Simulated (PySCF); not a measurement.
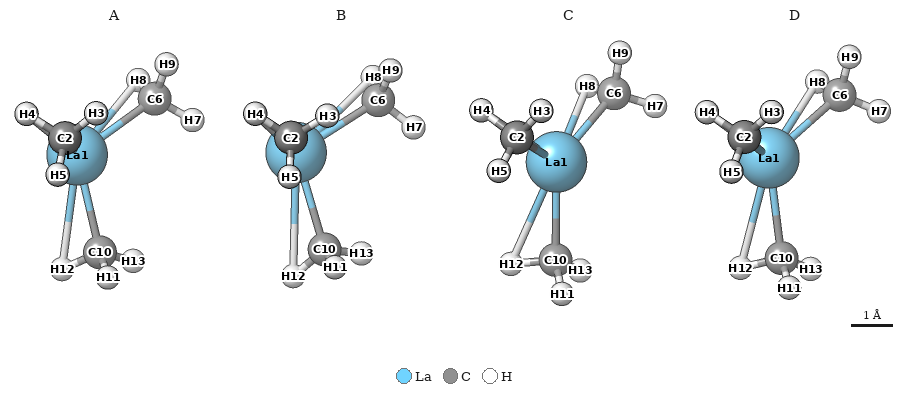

4 geometries from one relaxation of C3H9La, in shuffled order. A ball-and-stick model, seen from a free direction.

The start is a saddle point found before, displaced along its imaginary mode.

The calculation used RKS r2SCAN, La def2-SVP with ECP46, C def2-SVP, H def2-SVP; non-relativistic Hamiltonian with scalar-relativistic core potentials; density fitting (PySCF 2.14.0). Set-up: symmetry kept (C3).

> Put them in the order of the run, from the start to the converged end.

C, D, A, B. They are steps 0, 3, 7, 17, at +0.343 eV, +0.132 eV, +0.038 eV relative to the last. After 17 geometry steps the energy has fallen by 0.343 eV. Largest force component: 0.9 eV/Å at the start, 0.019 eV/Å at the end. The largest move after the best rigid fit is that of La1, 0.98 Å. By element the largest moves are La 0.98 Å, H 0.71 Å, C 0.28 Å. Among the contacts that change: La1–H12 2.959 → 3.118 Å, C10–H12 1.151 → 1.109 Å, C10–H11 1.142 → 1.108 Å, La1–C10 2.532 → 2.499 Å. Bond angles that change, for instance: C2–La1–C6 119.6° → 104.0°, La1–C10–H12 100.0° → 113.9°, La1–C10–H11 119.8° → 111.3°.

Timing: the PySCF run behind this (13 atoms in its input) took 2.6 min (wall time) on 2 threads of AMD EPYC 7R43 (Zen 3). The host was shared, so the time is rough.
